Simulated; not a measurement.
Two G0W0 runs on WS2/WS2 (bilayer of trigonal-prismatic sheets, stacked parallel).

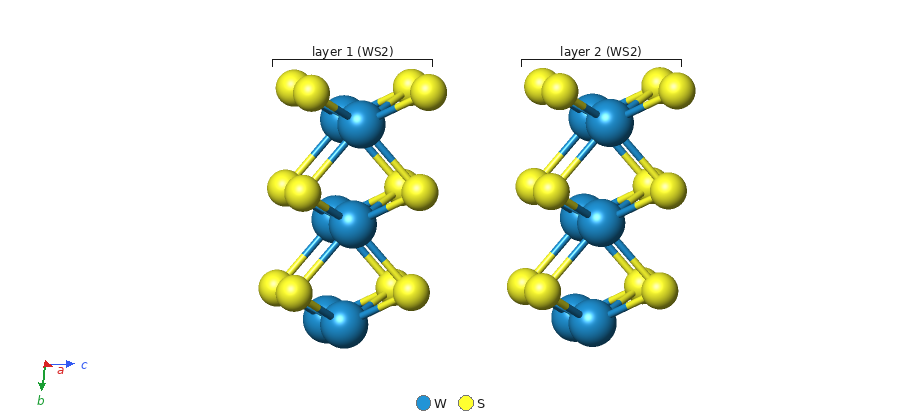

The structure (tungsten blue, sulfur yellow). 2×3×1 cells are drawn.

The cell holds 6 atoms: 2 W and 4 S. Cell: a = 3.157 Å, b = 3.157 Å, c = 42.900 Å, α = 90.0°, β = 90.0°, γ = 120.0°. Regions: layer 1 (WS2), 3 atoms (1 W and 2 S); layer 2 (WS2), 3 atoms (1 W and 2 S). Vacuum lies along c.

```xyz
6
Lattice="3.1570 0.0000 0.0000 -1.5785 2.7340 0.0000 0.0000 0.0000 42.9000" Properties=species:S:1:pos:R:3
W     0.0000    1.8227   18.1083
S     1.5785    0.9113   19.6832
S     1.5785    0.9113   16.5314
W     0.0000    1.8227   24.7917
S     1.5785    0.9113   26.3686
S     1.5785    0.9113   23.2168
```

The structure was relaxed with PBE-D3(BJ). The runs that relaxed it are not among those shown. Spin-orbit coupling is left out unless a run names it.

The first (start PBE, 9×9×1 mesh, 601 empty bands, screening to 80 eV, PAW set soft_1 files; 1 × NVIDIA H100 80GB HBM3 (shared by 6 runs) with 3 threads of AMD EPYC 7R13 (Zen 3), shared host) gave, on its mesh: starting gap 1.75 eV, G0W0 gap 2.39 eV, mean of 1 + 4πα/V (set by the cell height) 3.47, 3.8 min.

The second gave: starting gap 1.75 eV, G0W0 gap 2.35 eV, mean of 1 + 4πα/V (set by the cell height) 3.50, 44 s.

Question: What was changed in the input? Choose among start, files, mesh, bands and cutoff, frequency model or another key.

Changed: empty bands from 601 to 245 and screening cutoff (eV) from 80.0 to 44. The starting gap stayed, which rules out the functional and points to the GW step. Other changes could give like numbers; this is the one that was made.

Limits: not at the basis limit; coarse mesh for a sheet; no spin-orbit coupling.

[Paths, hosts, dates, memory and timing lines, banners, echoed tables and standing remarks are left out of the program output.]

[Logs are printed without paths, hosts, clocks, repeated set-up lines and the standing remarks that a program may print on its own settings, such as how far it seeks lower states.]

[Runs of the session that timed out or met a known fault of the program may be left out.]

[Cells called generated may have been cut or substituted from an entry of the Crystallography Open Database or the Materials Project.]

[Hosts, paths, dates, database ids (printed as entryN), source tags and the programs' standing remarks are cut or masked in the printed files.]
